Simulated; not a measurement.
# Free-standing square Fe monolayer, spacing 2.52 A: how its atoms lie

Free-standing square Fe monolayer, spacing 2.52 A; a = 2.520 Å in the plane. The picture shows the structure after relaxing the atoms with PBE.

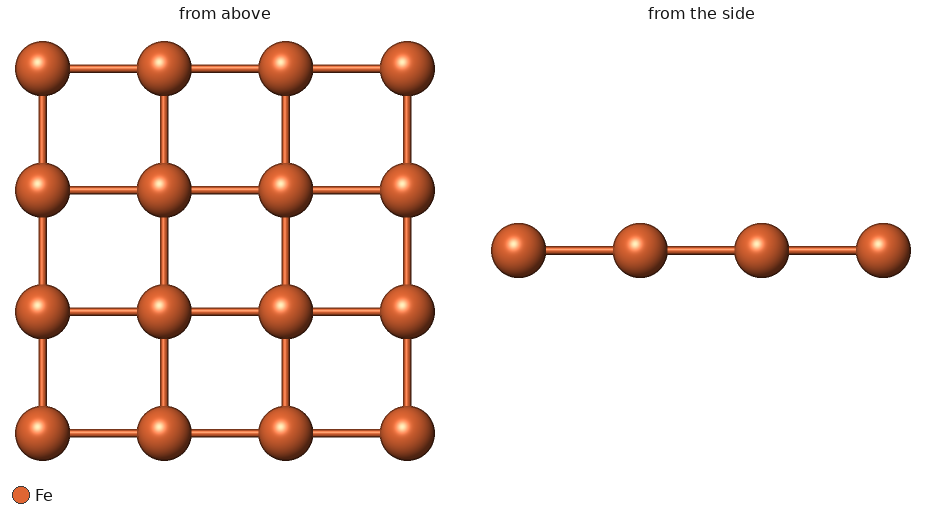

All atoms lie in one plane. Each Fe has four Fe neighbours, 2.52 Å away, in a flat square.

The run (relaxation of atoms, PBE, spin-polarised, Fe, 1 atom, k-mesh 18×18×1, cutoff 420 eV) took 1.9 s on 4 threads of Arm Neoverse V2, shared host.
